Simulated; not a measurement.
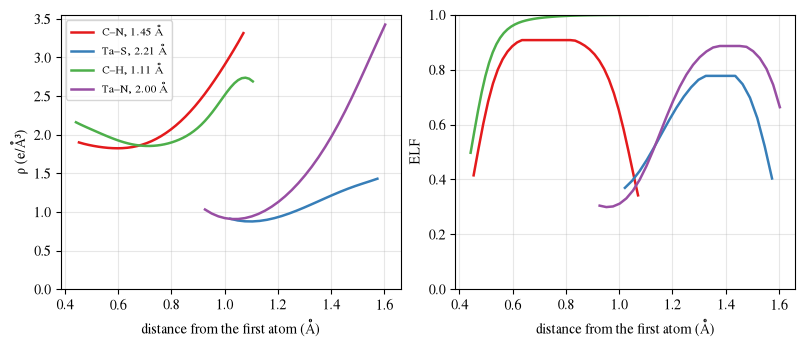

*C$_{6}$H$_{18}$N$_{3}$STa. Electron density and electron localisation function along straight lines between neighbouring atoms. The curves leave out the atomic cores.*

Geometry: PBE-D4/def2-SVP; core potentials replace the inner electrons of Ta; not at a stationary point (largest force 0.6 eV/Å).

All numbers below come from RKS PBE0-D4/def2-TZVP.

```xyz
29

Ta   -0.1183    0.0392    0.8883
S    -0.4165    0.1479    3.0739
N     1.8299   -0.0559    0.4304
C     2.3219    0.3770   -0.8660
C     2.8976   -0.4675    1.3310
H     3.0194    1.2444   -0.7754
H     1.4905    0.6930   -1.5300
H     2.8761   -0.4400   -1.3883
H     2.4837   -0.7730    2.3102
H     3.4719   -1.3265    0.9087
H     3.6235    0.3625    1.5062
N    -0.8834    1.6531   -0.0197
C    -1.2950    1.6132   -1.4121
C    -1.1571    2.9349    0.6140
H    -2.3898    1.8021   -1.5255
H    -1.0845    0.6234   -1.8682
H    -0.7618    2.3833   -2.0204
H    -0.8465    2.9178    1.6756
H    -0.6108    3.7627    0.1017
H    -2.2450    3.1828    0.5765
N    -1.0135   -1.5787    0.1164
C    -2.1059   -2.3170    0.7344
C    -0.5625   -2.1752   -1.1281
H    -2.9984   -2.3518    0.0647
H    -2.4050   -1.8433    1.6884
H    -1.8121   -3.3724    0.9499
H     0.2730   -1.5976   -1.5753
H    -0.1979   -3.2200   -0.9772
H    -1.3835   -2.2183   -1.8842
```

Compare the contacts.

C–N (1.45 Å): ρ is about 1.9 e/Å³ halfway; the ELF peaks at about 0.90 between the atoms, as expected for a shared electron pair.
Ta–S (2.21 Å): ρ is about 0.88 e/Å³ halfway; the ELF peaks at about 0.80 in the valence shell of S, 0.9 Å from its nucleus, and is about 0.45 at the midpoint.
C–H (1.11 Å): ρ is about 2 e/Å³ halfway; the ELF climbs to about 1 towards the hydrogen, as it does in any bond to H (a covalent bond by its length).
Ta–N (2.00 Å): the density is about 0.92 e/Å³ at the midpoint; the ELF peaks at about 0.90 in the valence shell of N, 0.6 Å from its nucleus, and is about 0.30 at the midpoint.

Timing: the PBE0-D4/def2-TZVP single point behind this (29 atoms in its input) took 11 s of wall time on one NVIDIA H100 GPU, with 2 threads of AMD EPYC 7R13. Launch command: `dft run in.yaml --threads 2 --pin off --events-out ev --progress --plain --max-ram 32768MiB --backend cuda --devices 0, --max-vram 18GiB`. The host and GPU were shared with other jobs. The program was a development build.
